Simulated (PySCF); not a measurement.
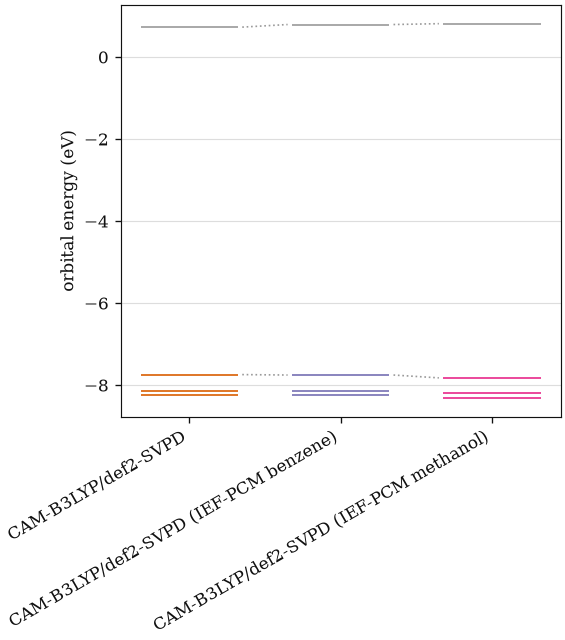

Frontier orbital energies of C₄H₈S₃, SMILES CSC1SCCS1 at one geometry, PySCF 2.14.0, at a PBE0-D3(BJ)/def2-SVP geometry (no frequency check). Empty levels are grey, levels within 0.1 eV stand side by side; all columns show the same few orbitals around the gap. Dotted lines join the HOMOs and the LUMOs.

**How do the frontier levels move from column to column?**

The separation grows from 8.47 eV (CAM-B3LYP/def2-SVPD) to 8.64 eV (CAM-B3LYP/def2-SVPD (IEF-PCM methanol)).

```csv
level,HOMO (eV),LUMO (eV),separation (eV)
CAM-B3LYP/def2-SVPD,−7.74,0.73,8.47
CAM-B3LYP/def2-SVPD (IEF-PCM benzene),−7.75,0.79,8.55
CAM-B3LYP/def2-SVPD (IEF-PCM methanol),−7.82,0.81,8.64
```

Limits of at least one run: empty levels above zero depend strongly on the basis; one conformer of a flexible molecule.

Cost: 3 timed runs behind this (TDDFT CAM-B3LYP/def2-SVPD; inputs of 15 atoms) took 61 to 92 s of wall time each, on one thread of AMD EPYC. The hosts were shared with other jobs.
